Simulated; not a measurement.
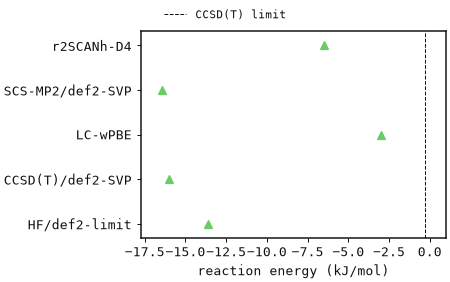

Electronic reaction energy of C₂H₃F₃O (OCC(F)(F)F) + C₂H₆O (CCO) → C₃H₅F₃O (CCOC(F)(F)F) + CH₄O (CO) (SMILES in brackets) at several levels (functionals in def2-TZVPP unless a basis is named), isolated molecules at PBE0-D4 triple-zeta geometries, minima by their frequencies, no zero-point or thermal terms. The line is frozen-core CCSD(T) at the basis limit (MP2 extrapolated from triple and quadruple zeta, plus CCSD(T) less MP2 in a smaller set). No dispersion term is added to LC-wPBE. The distance of SCS-MP2/def2-SVP and CCSD(T)/def2-SVP to the limit includes basis error.

> What range do the values span, the line included?

From −16.5 kJ/mol (SCS-MP2/def2-SVP) to −0.3 kJ/mol (CCSD(T) limit).

> Which level comes closest to the line (CCSD(T) limit), and which misses most?

Closest LC-wPBE (−3.0 kJ/mol), against −0.3 kJ/mol; farthest SCS-MP2/def2-SVP (−16.5 kJ/mol).

Note: one conformer of each flexible molecule.
